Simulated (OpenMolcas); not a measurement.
**[VF4]− (SMILES [F][V-]([F])([F])[F]): a chain of runs**

Aim: a series of 10 runs (ROHF/ANO-RCC-MB, CASSCF(2,5)/ANO-RCC-VDZP, CASPT2(2,5)/ANO-RCC-VDZP, PC-NEVPT2(2,5)/ANO-RCC-VDZP, MC-PDFT[ftBLYP](2,5)/ANO-RCC-VDZP, SC-NEVPT2(2,5)/ANO-RCC-VDZP) of F4V. 

The results are computed with OpenMolcas 26.06.

**1. Starting point**

The species is [VF4]− (5 atoms), meant as a triplet with charge -1. SMILES: `[F][V-]([F])([F])[F]`. The shape comes from GFN2-xTB, which is rough for such elements, and wasn't checked as a minimum.

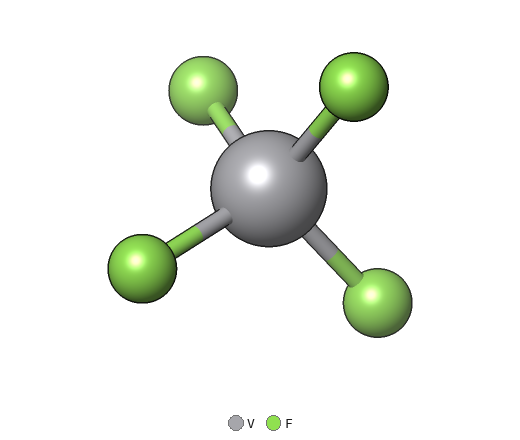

The structure, seen from a chosen angle (vanadium grey, fluorine green).

**2. The energy at ROHF/ANO-RCC-MB (DKH2) (run 1)**

The input, input.xyz:

```xyz
5

V      0.009180    -0.004750     0.006080
F      0.005660    -0.014010     1.810280
F      1.702390     0.012580    -0.616430
F     -0.860400     1.473130    -0.585160
F     -0.856830    -1.466950    -0.614770
```

The input, step1.inp:

```
>>> EXPORT MOLCAS_PRINT=2

&GATEWAY
 COORD
 input.xyz
 BASIS
 ANO-RCC-MB
 GROUP
 NoSym

&SEWARD

&SCF
 UHF
 CHARGE
 -1
 SPIN
 3
 PRORBITALS
 1

&RASSCF
 FILEORB
 $Project.UnaOrb
 SPIN
 3
 NACTEL
 2 0 0
 INACTIVE
 29
 RAS2
 2
 OUTORBITALS
 Canonical
 ORBLISTING
 NoCore
```

On the command line:

```sh
$ export MOLCAS_MEM=1860
$ pymolcas step1.inp > step1.log
```

Output:

```text
--- Start Module: gateway ---
[...]
--- Stop Module: gateway /rc=_RC_ALL_IS_WELL_ ---
[...]
      Basis functions           38
[...]
--- Start Module: scf ---
[...]
       Convergence after  18 Iterations
[...]
::    Total SCF energy                              -1346.4881203416
[...]
      Total spin, S                                     1.0020434266
[...]
--- Stop Module: scf /rc=_RC_ALL_IS_WELL_ ---
[...]
--- Start Module: rasscf ---
[...]
      Number of active orbitals                  2
[...]
      Spin quantum number                      1.0
[...]
      Active orbitals                            2
[...]
      Number of CSFs                             1
[...]
      Number of root(s) required                 1
[...]
      Convergence after  7 iterations
[...]
      printout of CI-coefficients larger than  0.05 for root  1
      energy=   -1346.487197
      conf/sym  11     Coeff  Weight
             1  uu   1.00000 1.00000
      Natural orbitals and occupation numbers for root  1
      sym 1:   1.000000   1.000000
      ************************************************************************************************************************
      *                                                    Final results                                                     *
[...]
::    RASSCF root number  1 Total energy:  -1346.48719688
[...]
      Total electronic charge=   60.000000
      Total            charge=   -1.000000
[...]
      Dipole Moment (debye):
      Origin of the operator (angstrom)=    0.0023   -0.0012    0.0015
                   X=  1.1859E-01               Y= -6.1534E-02               Z=  7.8809E-02           Total=  1.5512E-01
      Center of Charge (angstrom)
[...]
--- Stop Module: rasscf /rc=_RC_ALL_IS_WELL_ ---
[...]
```

It took 5.4 s on 1 thread of Arm Neoverse V2, shared host; peak memory 0.42 GiB.

**3. The vertical excitations at CASSCF(2,5)/ANO-RCC-VDZP (DKH2, RICD fitting, 5 states averaged) (run 2)**

input.xyz is that of step 2.

The input, step2.inp:

```
>>> EXPORT MOLCAS_PRINT=2

&GATEWAY
 Coord
 input.xyz
 Basis
 ANO-RCC-MB
 Group
 NoSym

&SEWARD

&RASSCF
 FileOrb
 $CurrDir/step1.RasOrb
 Spin
 3
 Nactel
 2 0 0
 Inactive
 29
 Ras2
 5
 CIRoot
 5 5 1
 OrbListing
 Nothing
>>> COPY $Project.RunFile RUNFIL1
>>> COPY $Project.RasOrb INPORB

&GATEWAY
 Coord
 input.xyz
 Basis
 ANO-RCC-VDZP
 Group
 NoSym
 RICD

&SEWARD
>>> COPY $Project.RunFile RUNFIL2

&EXPBAS

&RASSCF
 FileOrb
 $Project.ExpOrb
 Spin
 3
 Nactel
 2 0 0
 Inactive
 29
 Ras2
 5
 CIRoot
 5 5 1
 OrbListing
 NoCore
```

On the command line:

```sh
$ export MOLCAS_MEM=1860
$ pymolcas step2.inp > step2.log
```

Output:

```text
--- Start Module: gateway ---
[...]
      Basis functions           38
[...]
      Number of active orbitals                  5
[...]
      Spin quantum number                      1.0
[...]
      Active orbitals                            5
[...]
      Number of CSFs                            10
[...]
      Number of root(s) required                 5
[...]
      Convergence after 12 iterations
[...]
      Natural orbitals and occupation numbers for root  1
      sym 1:   0.999976   0.999976  -0.000000   0.000024   0.000024
      Natural orbitals and occupation numbers for root  2
      sym 1:   0.750136  -0.000000   0.750136   0.249864   0.249864
      Natural orbitals and occupation numbers for root  3
      sym 1:   0.045658   0.954342   0.000000   0.954342   0.045658
[...]
::    RASSCF root number  1 Total energy:  -1346.48661953
::    RASSCF root number  2 Total energy:  -1346.44225141
[...]
      Basis functions           90
[...]
--- Start Module: expbas ---
[...]
      Convergence after 11 iterations
[...]
      Natural orbitals and occupation numbers for root  2
      sym 1:   0.044305   0.955695   0.000000   0.955695   0.044305
      Natural orbitals and occupation numbers for root  3
      sym 1:   0.741329  -0.000000   0.741329   0.258671   0.258671
      Natural orbitals and occupation numbers for root  4
      sym 1:   0.711800   0.288200   0.288200   0.000000   0.711800
      Natural orbitals and occupation numbers for root  5
      sym 1:   0.084127   0.915873   0.000000   0.084127   0.915873
[...]
::    RASSCF root number  2 Total energy:  -1346.69610378
::    RASSCF root number  3 Total energy:  -1346.69598462
::    RASSCF root number  4 Total energy:  -1346.69585048
::    RASSCF root number  5 Total energy:  -1346.67159473
[...]
      Total electronic charge=   60.000000
      Total            charge=   -1.000000
[...]
```

Wall time 17 s (1 thread of Arm Neoverse V2, shared host); peak memory 0.42 GiB.

The roots found:

```csv
excited state,energy (eV)
1,1.080
2,1.083
3,1.087
4,1.747
```

**4. A calculation of the kind “magnetism” at CASSCF(2,5)/ANO-RCC-VDZP (DKH2, RICD fitting, multiplet size 3, 5 states averaged, second multiplicity 1, second roots 15) (run 3)**

input.xyz is that of step 3.

The input, step3.input:

```
&GATEWAY
COORD=input.xyz
BASIS=ANO-RCC-VDZP
GROUP=NoSym
RICD
AMFI
ANGMOM=0.0 0.0 0.0
&SEWARD
&RASSCF
FILEORB=$CurrDir/step2.RasOrb
SPIN=3
NACTEL=2 0 0
INACTIVE=29
RAS2=5
CIROOT=5 5 1
ORBLISTING=NoCore
>>> COPY $Project.JobIph JOB001
&RASSCF
FILEORB=$CurrDir/step2.RasOrb
SPIN=1
NACTEL=2 0 0
INACTIVE=29
RAS2=5
CIROOT=15 15 1
ORBLISTING=NoCore
>>> COPY $Project.JobIph JOB002
&RASSI
NROFJOBIPHS=2 all
SPINORBIT
MEES
EPRG=1.0
PROPERTIES=3
'ANGMOM' 1
'ANGMOM' 2
'ANGMOM' 3
&SINGLE_ANISO
MLTP=1
3
TINT=0 300 7
```

On the command line:

```sh
$ export MOLCAS_MEM=1860
$ pymolcas step3.input > step3.log
```

Output:

```text
--- Start Module: gateway ---
[...]
      Basis functions           90
[...]
      Number of active orbitals                  5
[...]
      Spin quantum number                      1.0
[...]
      Active orbitals                            5
[...]
      Number of CSFs                            10
[...]
      Number of root(s) required                 5
[...]
      Convergence after  4 iterations
[...]
      Natural orbitals and occupation numbers for root  1
      sym 1:   0.999957   0.999957  -0.000000   0.000043   0.000043
      Natural orbitals and occupation numbers for root  2
      sym 1:   0.045048   0.954952  -0.000000   0.954952   0.045048
      Natural orbitals and occupation numbers for root  3
      sym 1:   0.741359  -0.000000   0.741359   0.258641   0.258641
[...]
::    RASSCF root number  1 Total energy:  -1346.73578478
::    RASSCF root number  2 Total energy:  -1346.69610345
[...]
      Convergence after 10 iterations
[...]
      Natural orbitals and occupation numbers for root 12
      sym 1:   0.001033   0.019811   1.151172   0.633330   0.194653
      Natural orbitals and occupation numbers for root 13
      sym 1:   0.000050   0.952050   0.903850   0.083284   0.060766
      Natural orbitals and occupation numbers for root 14
      sym 1:   0.052485   0.959989   0.061791   0.925733   0.000003
      Natural orbitals and occupation numbers for root 15
      sym 1:   0.186017   0.549613   0.535896   0.542399   0.186075
[...]
      Total electronic charge=   60.000000
      Total            charge=   -1.000000
[...]
--- Start Module: rassi ---
[...]
::    SO-RASSI State   27     Total energy:   -1346.58070355108657
::    SO-RASSI State   28     Total energy:   -1346.57965118167908
::    SO-RASSI State   29     Total energy:   -1346.57930054535791
::    SO-RASSI State   30     Total energy:   -1346.47251222432374
[...]
```

Run time: 21 s. Hardware: 1 thread of Arm Neoverse V2, shared host; peak memory 0.18 GiB.

Runs 4 to 9 aren't shown in full; the table further down has their settings and results.

**5. The energy at SC-NEVPT2(2,5)/ANO-RCC-VDZP (DKH2, RICD fitting, pt2 variant SC-NEVPT2) (run 10)**

input.xyz is that of step 4.

The input, step10.input:

```
* F4V NEVPT2

&GATEWAY
 Coord
 input.xyz
 Basis
 ANO-RCC-VDZP
 Group
 NoSym
 RICD

&SEWARD

&RASSCF
 FileOrb
 $CurrDir/step2.RasOrb
 Spin
 3
 Nactel
 2 0 0
 Inactive
 29
 Ras2
 5
 OrbListing
 NoCore

&CASPT2
 SC-NEVPT2
```

On the command line:

```sh
$ export MOLCAS_MEM=1860
$ pymolcas step10.input > step10.log
```

Output:

```text
--- Start Module: gateway ---
[...]
--- Stop Module: gateway /rc=_RC_ALL_IS_WELL_ ---
[...]
      Basis functions           90
[...]
--- Start Module: rasscf ---
[...]
      Number of active orbitals                  5
[...]
      Spin quantum number                      1.0
[...]
      Active orbitals                            5
[...]
      Number of CSFs                            10
[...]
      Number of root(s) required                 1
[...]
      Convergence after100 iterations
[...]
      printout of CI-coefficients larger than  0.05 for root  1
      energy=   -1346.739658
      conf/sym  11111     Coeff  Weight
             1  uu000   0.99956 0.99912
      Natural orbitals and occupation numbers for root  1
      sym 1:   0.999120   0.999120   0.000880   0.000000   0.000880
      ************************************************************************************************************************
      *                                                    Final results                                                     *
[...]
::    RASSCF root number  1 Total energy:  -1346.73965782
[...]
      Total electronic charge=   60.000000
      Total            charge=   -1.000000
[...]
      Dipole Moment (debye):
      Origin of the operator (angstrom)=    0.0023   -0.0012    0.0015
                   X=  1.4123E-01               Y= -7.3230E-02               Z=  9.3895E-02           Total=  1.8473E-01
      Center of Charge (angstrom)
[...]
--- Stop Module: rasscf /rc=_RC_ALL_IS_WELL_ ---
[...]
--- Start Module: caspt2 ---
[...]
      E2 (Variational):          -1.0924559492
[...]
      E2 (Variational):          -1.0908435259
      Total energy:           -1347.8305013423
[...]
      Reference weight:           0.79293
[...]
::    SC-NEVPT2 Root  1     Total energy:  -1347.83050134
[...]
--- Stop Module: caspt2 /rc=_RC_ALL_IS_WELL_ ---
[...]
```

Run time: 31 s. Hardware: 1 thread of Arm Neoverse V2, shared host; peak memory 0.18 GiB.

**6. All runs side by side**

```csv
run,level,integral approximation,task,partner,energy (Eh),wall time
1,ROHF/ANO-RCC-MB (DKH2),none,energy,base,-1346.487197,5.4 s
2,"CASSCF(2,5)/ANO-RCC-VDZP (DKH2, RICD fitting, 5 states averaged)",RICD,excited,base,-1346.735785,17 s
3,"CASSCF(2,5)/ANO-RCC-VDZP (DKH2, RICD fitting, multiplet size 3, 5 states averaged, second multiplicity 1, second roots 15)",RICD,magnetism,base,-1346.735785,21 s
4,"CASPT2(2,5)/ANO-RCC-VDZP (DKH2, RICD fitting, ipea shift 0.25 Eh, multiplet size 3, pt2 variant SS, 5 states averaged)",RICD,magnetism,base,-1347.853259,51 s
5,"PC-NEVPT2(2,5)/ANO-RCC-VDZP (DKH2, RICD fitting, pt2 variant QD-PC-NEVPT2, 5 states averaged)",RICD,excited,base,-1347.838639,15 s
6,"MC-PDFT[ftBLYP](2,5)/ANO-RCC-VDZP (DKH2, RICD fitting, 5 states averaged)",RICD,excited,base,-1349.729513,14 s
7,"CASPT2(2,5)/ANO-RCC-VDZP (DKH2, RICD fitting, ipea shift 0.25 Eh, pt2 variant SS)",RICD,energy,other spin,-1347.797844,24 s
8,"SC-NEVPT2(2,5)/ANO-RCC-VDZP (DKH2, RICD fitting, pt2 variant SC-NEVPT2)",RICD,energy,other spin,-1347.779365,25 s
9,"CASPT2(2,5)/ANO-RCC-VDZP (DKH2, RICD fitting, ipea shift 0.25 Eh, pt2 variant SS)",RICD,energy,base,-1347.850446,32 s
10,"SC-NEVPT2(2,5)/ANO-RCC-VDZP (DKH2, RICD fitting, pt2 variant SC-NEVPT2)",RICD,energy,base,-1347.830501,31 s
```

**7. Results**

| quantity | value |
| --- | --- |
| run 10, SC-NEVPT2(2,5)/ANO-RCC-VDZP: total energy | -1347.83050 Eh |
| vertical energy of the singlet above the triplet, CASPT2(2,5)/ANO-RCC-VDZP | 1.431 eV |
| vertical energy of the singlet above the triplet, SC-NEVPT2(2,5)/ANO-RCC-VDZP | 1.391 eV |

**Reading.** At CASPT2(2,5)/ANO-RCC-VDZP: at this shape the singlet lies 1.43 eV (138 kJ/mol) above the triplet. At SC-NEVPT2(2,5)/ANO-RCC-VDZP: at this shape the singlet lies 1.39 eV (134 kJ/mol) above the triplet. In run 1 the basis is minimal, so the values are rough. All runs together took 3.9 min, the longest 51 s.
